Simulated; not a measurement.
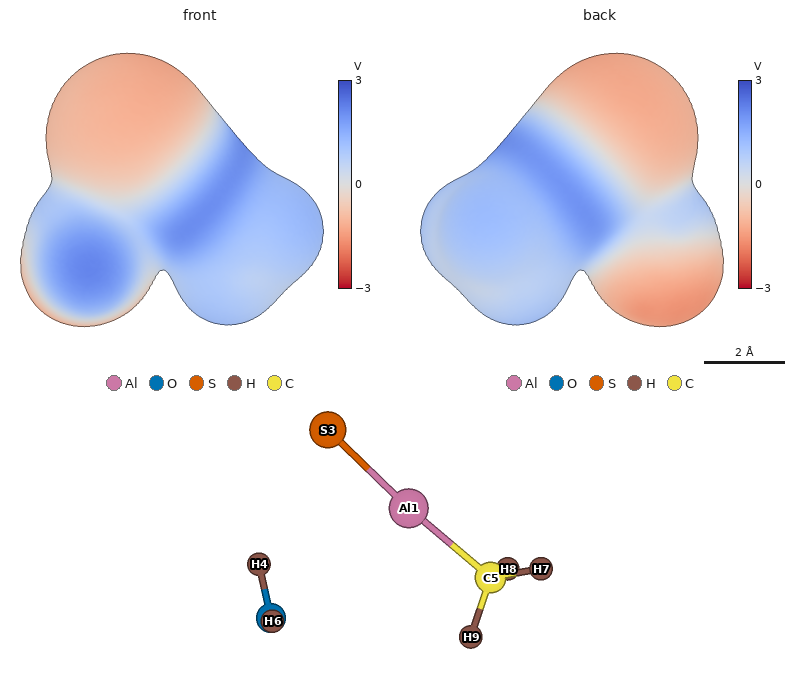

*CH$_{3}$AlS···H$_{2}$O. The electrostatic potential painted on the density surface at 0.002 e/bohr³, seen from the front and from behind; the colour scale runs from red (negative) to blue (positive). The bare structure is drawn below in the same view.*

The calculation used RKS PBE-D4/def2-SVP.

Input

```
crystal:
  periodic: [false, false, false]
  atoms:
    - { symbol: Al, position_ang: [-0.478, 0.2085, -0.4609] }
    - { symbol: O, position_ang: [-0.4816, -1.7436, 0.5096] }
    - { symbol: S, position_ang: [-2.2718, -0.3808, -1.415] }
    - { symbol: H, position_ang: [-1.4391, -1.5174, -0.3034] }
    - { symbol: C, position_ang: [1.0633, 1.3339, 0.082] }
    - { symbol: H, position_ang: [-0.5071, -2.5709, 0.9792] }
    - { symbol: H, position_ang: [0.7344, 2.2012, 0.662] }
    - { symbol: H, position_ang: [1.6364, 1.7154, -0.7681] }
    - { symbol: H, position_ang: [1.7435, 0.7536, 0.7147] }
basis:
  gaussian: { orbitals: def2-SVP }
hamiltonian:
  xc: pbe
  dispersion: d4
relax:
  f_tol: 0.15
  max_steps: 25
  restrain:
    - { distance: [3, 1], at: 0.97, k: 30.0 }
    - { distance: [0, 1], at: 3.17, k: 30.0 }
    - { distance: [3, 2], at: 2.66, k: 30.0 }
output:
  orbitals: {}
```

Run with:

```sh
dft run input.yaml --threads 2 --pin off --max-ram 3072MiB --backend cpu --events-out ev --progress --plain --runs-dir out
```

The fields are those of the relaxed geometry.

Which sites attract a positive test charge, and which a negative one?

A positive charge is drawn to the negative regions and a negative charge to the positive ones. The most negative region (about −1.5 V, or −35 kcal/mol for a unit charge) lies over O2, the most positive (about +2.1 V, or +48 kcal/mol for a unit charge) over H6. O2 is a likely acceptor of a hydrogen bond.

The PBE-D4/def2-SVP relaxation behind this (9 atoms in its input) took 13 s on 2 threads of Intel Xeon Platinum 8488C (Sapphire Rapids), with a peak memory of 0.17 GiB. The host was shared, and the program was a development build.
